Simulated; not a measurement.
Run report: H$_{14}$SO$_{6}$, geometry relaxation (part 3 of 3)

H$_{14}$SO$_{6}$ (disordered cell, 21 atoms in the cell); DFT PBE, scalar-relativistic, plane waves, PAW, no spin polarisation; cutoff 420 eV, 1×1×1 k-mesh, Fermi–Dirac smearing of 0.02 eV. The run did not end well. It belongs to a series of runs on one base structure; here: start relaxed.

Geometry of the input (Å; fractional positions):
```
6.0000  0.0000  0.0000
0.0000  6.0000  0.0000
0.0000  0.0000  6.0000
O  0.0882  0.7021  0.4298
H  0.1296  0.7710  0.2898
H  0.0722  0.5457  0.3930
O  0.2674  0.0624  0.3950
H  0.2165  0.1519  0.2706
H  0.4232  0.1016  0.4101
O  0.7395  0.0832  0.6380
H  0.6848  -0.0005  0.5113
H  0.7315  0.2370  0.5897
O  0.3050  0.3813  0.8977
H  0.3047  0.5091  0.7990
H  0.3055  0.2547  0.7976
O  0.5066  0.5446  0.3963
H  0.4738  0.5126  0.2415
H  0.3887  0.4700  0.4774
O  0.8834  0.0258  0.1859
H  0.9352  0.0500  0.0350
H  0.7256  -0.0035  0.1688
S  0.8476  0.4834  0.9723
H  0.6804  0.4328  0.8333
H  0.7406  0.6598  1.0576
```

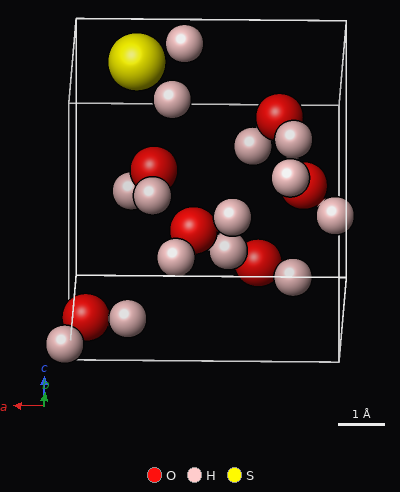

*The geometry at step 11 of the log (spheres-only view of the cell of the calculation, seen at an oblique angle).*

## Trajectory as extended XYZ, continued
```
21
Lattice="6.0000 0.0000 0.0000 0.0000 6.0000 0.0000 0.0000 0.0000 6.0000" Properties=species:S:1:pos:R:3:forces:R:3 step=7 energy=-4530.89909
O     0.6920    3.7678    2.7493    0.0874   0.5426  -0.3575
H     0.8708    4.6977    2.4310    0.1090  -0.4793   0.4431
H     0.0457    3.4213    2.1052    0.0322  -0.0026   0.0502
O     1.7472    0.2874    2.3672    0.0451   0.2353  -0.2882
H     1.2539    0.8617    1.7445    0.0808  -0.3032   0.2683
H     2.5583    0.7949    2.5824   -0.2279  -0.1118  -0.0278
O     4.1962    0.5707    4.0030    0.2904  -0.3155  -0.3962
H     4.6411   -0.2396    3.6623   -0.2292   0.3746   0.3211
H     4.3877    1.2603    3.3326   -0.0511  -0.0635   0.1712
O     1.6914    1.9042    5.2968    0.2272  -0.4253  -0.5609
H     1.2932    2.6169    4.7610   -0.0148  -0.0855  -0.0185
H     2.0442    1.2755    4.6136   -0.2535   0.4534   0.5742
O     3.2748    2.7041    2.3498   -0.0439  -0.0488  -0.5873
H     3.3051    2.7658    1.3673    0.1424  -0.0506   0.5186
H     2.4056    3.1256    2.5662   -0.0842  -0.0517  -0.0145
O     5.3724    0.3306    1.0061   -0.1925   0.0197  -0.0334
H     5.6247    0.6077    0.1074    0.0835   0.0765  -0.0711
H     4.4057    0.4544    1.0014    0.1425   0.0239  -0.0126
S     4.9218    3.6110    5.5806   -0.1972  -0.0416  -0.0343
H     4.0648    2.7015    5.0338    0.1465   0.1173   0.1026
H     3.9045    4.3299    6.0766   -0.0931   0.1353  -0.0472
21
Lattice="6.0000 0.0000 0.0000 0.0000 6.0000 0.0000 0.0000 0.0000 6.0000" Properties=species:S:1:pos:R:3:forces:R:3 step=8 energy=-4531.07596
O     0.7336    3.7062    2.7566    0.0520   0.4527  -0.2147
H     0.9740    4.6529    2.5397    0.0393  -0.4438   0.2713
H     0.0650    3.4603    2.0867    0.1217   0.0499   0.0994
O     1.7704    0.2061    2.3620   -0.1887   0.5472  -0.4022
H     1.1643    0.7549    1.8028    0.3509  -0.5289   0.4217
H     2.5320    0.7993    2.5628   -0.3161  -0.2105  -0.1209
O     4.1855    0.5657    4.0361    0.1945   0.0227  -0.1951
H     4.6550   -0.2394    3.7442   -0.0940   0.1051   0.1425
H     4.3829    1.2450    3.3568   -0.1039  -0.1027   0.1643
O     1.6471    1.8990    5.2754   -0.0103  -0.1642  -0.5008
H     1.2379    2.5655    4.6837    0.0783  -0.1377   0.0632
H     2.0276    1.2449    4.6420   -0.1471   0.2869   0.3624
O     3.2777    2.6129    2.3361    0.1328  -0.0212  -0.8273
H     3.4224    2.7701    1.3660    0.0673  -0.0958   0.7825
H     2.4011    3.0383    2.5040   -0.1679  -0.0004   0.0230
O     5.4019    0.3752    0.9574   -0.1001   0.1486  -0.1246
H     5.6855    0.7137    0.0853    0.1056   0.0047   0.0468
H     4.4413    0.5404    0.9445    0.1321   0.0193   0.0462
S     4.8538    3.7002    5.6374   -0.2803   0.0732   0.0746
H     4.0431    2.7682    5.0676    0.0316   0.0573   0.0297
H     3.7991    4.4696    5.9907    0.1023  -0.0638  -0.1430
21
Lattice="6.0000 0.0000 0.0000 0.0000 6.0000 0.0000 0.0000 0.0000 6.0000" Properties=species:S:1:pos:R:3:forces:R:3 step=9 energy=-4531.21426
O     0.7779    3.6599    2.8005   -0.1372   0.2067  -0.2907
H     1.0717    4.6055    2.6650    0.0126  -0.2423   0.0906
H     0.1055    3.4947    2.1014    0.3500   0.0818   0.3453
O     1.7777    0.1319    2.3725   -0.1935   0.7557  -0.5082
H     1.0942    0.6177    1.8274    0.5299  -0.5714   0.5485
H     2.5126    0.7873    2.5034   -0.5329  -0.3759  -0.1720
O     4.2165    0.5877    4.1182    0.0116   0.1755  -0.2455
H     4.6551   -0.2354    3.8430   -0.0105   0.0224   0.0575
H     4.3374    1.2205    3.3761   -0.0795  -0.1398   0.2651
O     1.4677    1.8596    5.2095    0.4620   0.0763  -1.2654
H     1.2180    2.5493    4.5319    0.0145  -0.5652   0.5457
H     2.0487    1.2540    4.6654   -0.6031   0.4575   0.6430
O     3.2725    2.5177    2.3362    0.4894   0.2433  -1.3086
H     3.5724    2.8244    1.4150   -0.2392  -0.3555   1.2613
H     2.3916    2.9526    2.4551   -0.1750   0.0320   0.0131
O     5.4549    0.4562    0.9320   -0.1140   0.1473  -0.1740
H     5.7783    0.7874    0.0667    0.1557   0.0217   0.0597
H     4.5072    0.6862    0.9085    0.1744  -0.0159   0.0671
S     4.7646    3.7285    5.6788   -0.5523   0.3599   0.2138
H     3.9862    2.8055    5.0624    0.0070  -0.0346  -0.0186
H     3.6903    4.5581    5.8687    0.4294  -0.2807  -0.1284
21
Lattice="6.0000 0.0000 0.0000 0.0000 6.0000 0.0000 0.0000 0.0000 6.0000" Properties=species:S:1:pos:R:3:forces:R:3 step=10 energy=-4531.36625
O     0.8419    3.6168    2.8633   -0.1965   0.1497  -0.2557
H     1.1404    4.5615    2.7338    0.0408  -0.1410   0.0618
H     0.1488    3.4688    2.1837    0.3122   0.0577   0.3218
O     1.8052    0.0730    2.3536   -0.1717   0.6678  -0.4056
H     1.0844    0.5273    1.8342    0.4073  -0.4748   0.3933
H     2.5209    0.7546    2.4443   -0.4422  -0.3753  -0.1138
O     4.1596    0.6199    4.1594    0.0615   0.0928  -0.1700
H     4.6109   -0.2013    3.8986   -0.0287   0.0699   0.0723
H     4.2819    1.2486    3.4150   -0.1060  -0.0971   0.1648
O     1.4171    1.8749    5.1685    0.3445  -0.0223  -1.0510
H     1.1443    2.5387    4.4764    0.0241  -0.3985   0.4236
H     1.9948    1.2598    4.6392   -0.4762   0.3706   0.5371
O     3.3058    2.4703    2.2952    0.2806   0.1825  -0.8972
H     3.6393    2.8263    1.4086   -0.2010  -0.3144   0.9532
H     2.4294    2.9152    2.4209   -0.0739  -0.0228   0.0568
O     5.5592    0.4865    0.8581   -0.1156   0.2084  -0.1720
H     5.9514    0.8850    0.0445    0.1500  -0.0107   0.0907
H     4.6181    0.7335    0.7919    0.1801  -0.0309   0.0685
S     4.6289    3.7549    5.7446   -0.3003   0.3088  -0.0223
H     3.8541    2.8377    5.1134   -0.0114  -0.0380   0.0023
H     3.5648    4.5974    5.8905    0.3221  -0.1833  -0.0594
21
Lattice="6.0000 0.0000 0.0000 0.0000 6.0000 0.0000 0.0000 0.0000 6.0000" Properties=species:S:1:pos:R:3:forces:R:3 step=11 energy=-4531.53360
O     0.8826    3.5846    2.9372   -0.0230  -0.0871  -0.0403
H     1.2023    4.5175    2.8066    0.1051   0.1337   0.0140
H     0.1775    3.4612    2.2789    0.0373  -0.0246   0.0178
O     1.7936   -0.0060    2.3041    0.0070   0.1176  -0.0494
H     1.0325    0.4108    1.8368   -0.0501  -0.1530   0.0071
H     2.4788    0.6960    2.3521   -0.1126  -0.1368  -0.0657
O     4.1275    0.6703    4.2310    0.0046   0.0308  -0.2120
H     4.6064   -0.1464    4.0093   -0.0455   0.0858   0.0523
H     4.1754    1.2482    3.4372   -0.0685  -0.0507   0.1735
O     1.3709    1.8609    5.0949    0.0361  -0.0039  -0.1286
H     1.0748    2.4696    4.3791   -0.0523   0.0554   0.0664
H     1.9451    1.2268    4.6243    0.0472  -0.0878   0.0888
O     3.2957    2.3716    2.2654    0.2126   0.3926  -0.6130
H     3.6980    2.8412    1.4753   -0.2013  -0.3476   0.5260
H     2.4419    2.8532    2.4238   -0.0140  -0.0799   0.0655
O     5.6358    0.5668    0.8083   -0.0233   0.2490  -0.2130
H     6.1171    0.9842    0.0401   -0.0121  -0.0378   0.1608
H     4.7147    0.8619    0.6899    0.1800  -0.0674   0.0409
S     4.5921    3.8191    5.7181   -0.1121  -0.0278   0.0502
H     3.7817    2.8832    5.1544    0.0347   0.0334   0.0373
H     3.5570    4.6744    5.8712    0.0505   0.0055   0.0205
21
Lattice="6.0000 0.0000 0.0000 0.0000 6.0000 0.0000 0.0000 0.0000 6.0000" Properties=species:S:1:pos:R:3:forces:R:3 step=12 energy=-4531.62357
O     0.9176    3.5275    2.9221   -0.0692  -0.1119   0.0158
H     1.2299    4.4637    2.7629    0.1481   0.1039   0.0092
H     0.1985    3.3781    2.2862   -0.0027  -0.0369  -0.0407
O     1.8131   -0.1422    2.1589   -0.0789   0.2166  -0.0048
H     0.9884    0.2645    1.7902    0.1136  -0.1120  -0.1445
H     2.4260    0.6163    2.2924   -0.0769  -0.2416  -0.0747
O     3.9673    0.7234    4.2776    0.1141  -0.0267  -0.0190
H     4.4698   -0.0915    4.1079   -0.0495   0.0371   0.0543
H     4.0862    1.2996    3.4874   -0.1658  -0.0506   0.0956
O     1.4073    1.9245    5.0974    0.0348  -0.0793  -0.1737
H     1.1124    2.5137    4.3626   -0.0002   0.0353   0.0275
H     1.9773    1.2568    4.6629    0.1002   0.0590   0.1262
O     3.2728    2.2801    2.2362    0.0683   0.2313  -0.2929
H     3.6997    2.7706    1.4886   -0.1021  -0.1545   0.2310
H     2.4162    2.7584    2.4010    0.0303   0.0126   0.0328
O     5.7277    0.7006    0.7566   -0.3078   0.1722  -0.0352
H     6.2269    1.1323    0.0051    0.0777   0.0244   0.1197
H     4.7875    0.8700    0.5619    0.2187  -0.0600   0.0367
S     4.6052    3.8996    5.8030    0.0629  -0.0666  -0.0159
H     3.7952    2.9600    5.2455   -0.0417   0.0612   0.0335
H     3.5761    4.7432    6.0316   -0.0739  -0.0145   0.0184
21
Lattice="6.0000 0.0000 0.0000 0.0000 6.0000 0.0000 0.0000 0.0000 6.0000" Properties=species:S:1:pos:R:3:forces:R:3 step=13 energy=-4531.72442
O     0.9311    3.4840    2.9003   -0.0491  -0.0095   0.0190
H     1.2647    4.4156    2.7235    0.0377   0.0213  -0.0132
H     0.2291    3.3216    2.2479    0.0125  -0.0588  -0.0505
O     1.8173   -0.2408    2.0362   -0.0593   0.2112  -0.0347
H     0.9720    0.1668    1.7070    0.1576  -0.0880  -0.1892
H     2.4129    0.5277    2.1860   -0.0956  -0.1572  -0.0401
O     3.9099    0.7541    4.3688    0.0353   0.0891  -0.2020
H     4.3892   -0.0754    4.2008   -0.0801  -0.0081   0.0584
H     3.9628    1.2866    3.5353   -0.0600  -0.0425   0.1524
O     1.4413    1.9875    5.1042    0.2858  -0.1754  -0.3088
H     1.1443    2.5012    4.3097    0.0915  -0.0360   0.1564
H     2.1101    1.3368    4.7752   -0.2173   0.2393   0.1510
O     3.2465    2.2281    2.2124   -0.0693  -0.0835   0.1200
H     3.7041    2.7327    1.5074    0.1092   0.0041  -0.0479
H     2.4076    2.7328    2.3931   -0.0312  -0.0579   0.0014
O     5.7645    0.8490    0.7576   -0.7868   0.1600  -0.0026
H     6.3000    1.2656    0.0179    0.0160  -0.0068   0.0608
H     4.8231    0.8999    0.4675    0.7501  -0.0707   0.1184
S     4.5768    3.9290    5.8407    0.0682  -0.0137  -0.0166
H     3.7473    2.9967    5.2997   -0.0243   0.0919   0.0427
H     3.5468    4.7496    6.1466   -0.0909  -0.0090   0.0252
21
Lattice="6.0000 0.0000 0.0000 0.0000 6.0000 0.0000 0.0000 0.0000 6.0000" Properties=species:S:1:pos:R:3:forces:R:3 step=14 energy=-4531.82163
O     0.9404    3.4534    2.8805   -0.0342   0.1021  -0.0666
H     1.2750    4.3809    2.6632   -0.0311  -0.1090  -0.0114
H     0.2631    3.2454    2.2119    0.0398  -0.0673   0.0134
O     1.8207   -0.3073    1.9108   -0.0275   0.0273  -0.0450
H     0.9723    0.0968    1.5855    0.0255   0.0354  -0.1994
H     2.3918    0.4686    2.0992    0.0114  -0.0371  -0.0250
O     3.8574    0.7743    4.4182    0.1497  -0.1307  -0.0615
H     4.2781   -0.0889    4.2491   -0.1182   0.0340   0.0686
H     3.9047    1.2848    3.5710   -0.0353   0.0429   0.0277
O     1.4944    2.0247    5.1168    0.1187  -0.0224  -0.1794
H     1.2004    2.5233    4.3111    0.0741  -0.1006   0.1696
H     2.1651    1.3629    4.8190   -0.1181   0.1686   0.0613
O     3.2357    2.1594    2.2215   -0.0490   0.0275  -0.0013
H     3.7367    2.6867    1.5607    0.0262  -0.1186   0.0254
H     2.3944    2.6689    2.3862    0.0282  -0.0283   0.0173
O     5.7730    1.0334    0.8174   -1.5012  -0.1795  -0.6978
H     6.3623    1.3767    0.0712   -0.0952   0.0098   0.1400
H     4.8785    0.8671    0.3638    1.6185   0.2983   0.6700
S     4.5461    3.9958    5.8901   -0.0246   0.0080   0.0139
H     3.7159    3.0658    5.3479   -0.0055   0.0417   0.0354
H     3.4953    4.7767    6.2427   -0.0529  -0.0015   0.0451
21
Lattice="6.0000 0.0000 0.0000 0.0000 6.0000 0.0000 0.0000 0.0000 6.0000" Properties=species:S:1:pos:R:3:forces:R:3 step=15 energy=-4531.96445
O     0.9491    3.4216    2.8482   -0.0066   0.1615  -0.1449
H     1.2617    4.3406    2.5643   -0.0588  -0.1805   0.0297
H     0.2926    3.1383    2.1840    0.0378  -0.0494   0.0522
O     1.8121   -0.3673    1.7599   -0.0563  -0.0378  -0.1214
H     0.9771    0.0553    1.4169    0.0396   0.0848  -0.0778
H     2.3887    0.3996    1.9701    0.0103   0.0726   0.0482
O     3.8522    0.7581    4.4769    0.1845  -0.2688  -0.1201
H     4.1614   -0.1558    4.2992   -0.1508   0.2686   0.1693
H     3.8795    1.2410    3.6107   -0.0285   0.0148   0.0483
O     1.5544    2.1251    5.1532    0.0587   0.0931  -0.1139
H     1.2500    2.5705    4.3214    0.0614  -0.0547   0.1548
H     2.2121    1.4384    4.8907   -0.0368   0.0349  -0.0056
O     3.2277    2.0699    2.2381   -0.0094   0.0546  -0.1204
H     3.7599    2.5728    1.5789   -0.0481  -0.1193   0.1524
H     2.4084    2.6187    2.3943    0.0385  -0.0813   0.0120
O     5.7917    1.1543    0.8158   -0.6740  -0.0534  -0.4828
H     6.4180    1.5538    0.1240   -0.1434  -0.1425   0.1208
H     4.9720    0.9472    0.2847    0.8558   0.1779   0.3753
S     4.4718    4.0483    5.9932    0.0686  -0.0438  -0.0679
H     3.6506    3.1167    5.4399   -0.0318   0.0563   0.0253
H     3.4103    4.8021    6.3736   -0.1105   0.0122   0.0666
```

## Outcome

- outcome: not converged
- wall time: 19 s
- peak memory: 0.32 GiB

The run did not converge: “geometry relaxation did not converge after 15 steps: max|allowed force component| = 8.56e-1 eV/Å (threshold 3.0e-1). Raise `relax.max_steps` over both its present limit and 15, loosen `relax.f_tol`, or start from a geometry closer to equilibrium …” Its last values aren't those of a finished run. The input asks for low accuracy.

Hardware used: one thread of Arm Neoverse V2. The host was shared with other jobs. The program was a development build.
